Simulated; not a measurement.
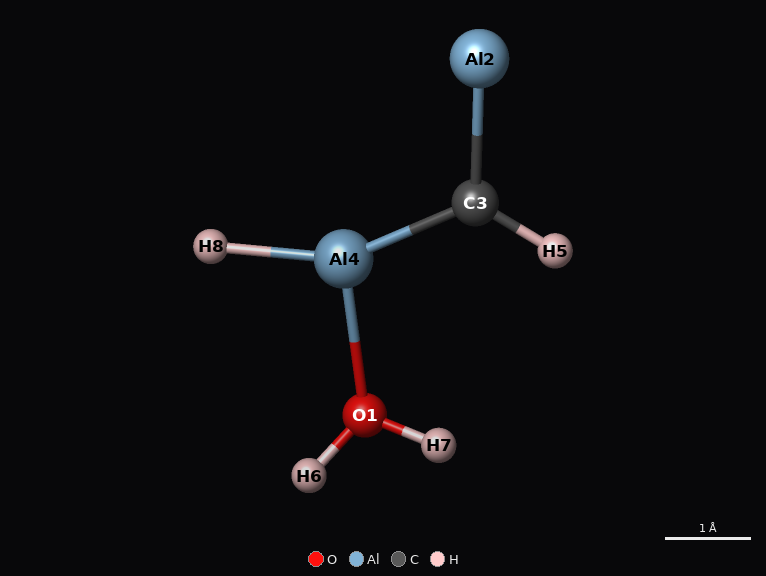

Numbered structure. The computed structure is the end point of a PBE-D4/def2-SVP optimisation. No frequency run is at hand to confirm it as a minimum.

### Describe the coordination of atom 4.

Al4 has 3 neighbours (O1 at 2.02, C3 at 1.83, H8 at 1.60 Å); the arrangement is trigonal planar.

### Describe the coordination of atom 3.

C3 has 3 neighbours (Al2 at 1.93, Al4 at 1.83, H5 at 1.11 Å); the arrangement is trigonal planar.

### What is the dihedral angle Al2–C3–Al4–O1?

176° in size, that is anti.

Timing: the calculation behind this (8 atoms in its input) took 56 s of wall time on 2 threads of Arm Neoverse V2. The host was shared with other jobs. The program was a development build.
